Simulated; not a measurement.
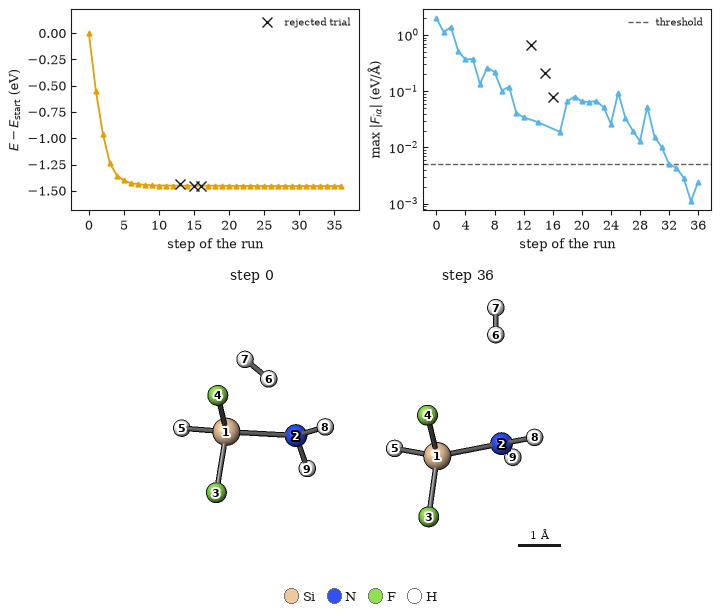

First and last geometry of a relaxation of SiNH₅F₂ (started from a transition state, displaced along its imaginary mode), with the history of the run. Style: ball-and-stick. Shown at a tilt.

All numbers below come from RKS PBE0-D4/def2-TZVP. Set-up: force threshold 0.005 eV/Å; at most 200 steps.

What do the curves and the structures tell?

It converged. Over 33 accepted moves (36 points after the start) the energy falls by 1.455 eV. Largest force component: 2 eV/Å at the start, 0.0024 eV/Å at the end. The line search rejected the trial steps at points 13, 15, 16 of the run, counted from 0. H7 moves most after the best rigid fit: 1.80 Å. Largest moves by element: H 1.80 Å, F 0.68 Å, Si 0.67 Å, N 0.42 Å. Near-neighbour distances that change, for instance: Si1–H7 1.953 → 4.358 Å, Si1–H6 1.864 → 3.658 Å, N2–H6 1.542 → 2.838 Å, Si1–N2 1.774 → 1.686 Å. Among the angles between lasting bonds that change: N2–Si1–F3 102.3° → 114.7°, Si1–N2–H8 114.5° → 122.1°, N2–Si1–F4 115.2° → 107.8°. The run took roughly 3 core-minutes on a shared host.
